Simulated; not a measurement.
# Mo on the Al site in AlN: how the atoms around it move

Mo on the Al site in AlN, a crystal with space group F4̄3m: neutral, in a supercell of 54 atoms whose total spin moment was set to 1 μB. The atoms were relaxed with r²SCAN.

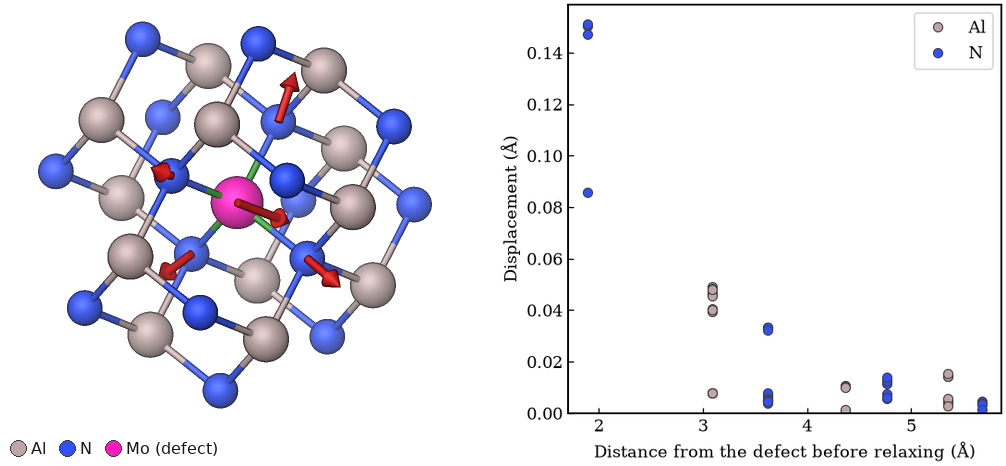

Left: the surroundings of the defect before relaxing, with arrows 7 times as long as the displacements. Right: how far each other atom moves.

The nearest neighbours of the Mo atom are four N. Their distance from it grows from 1.89 to 2.03 Å on average. They don't all do so alike: afterwards they lie between 1.98 and 2.19 Å away. Mo itself leaves the site's centre by 0.21 Å. The largest displacement of another atom is 0.15 Å; beyond 4.6 Å, half the shortest distance between a defect and its periodic image, no atom moves by more than 0.02 Å.

Cost of the run (relaxation of atoms, r2SCAN, spin-polarised, Al26MoN27, 54 atoms, k-mesh 1×1×1, cutoff 500 eV): 3.8 min of wall time on 4 threads of Arm Neoverse V1, shared host.
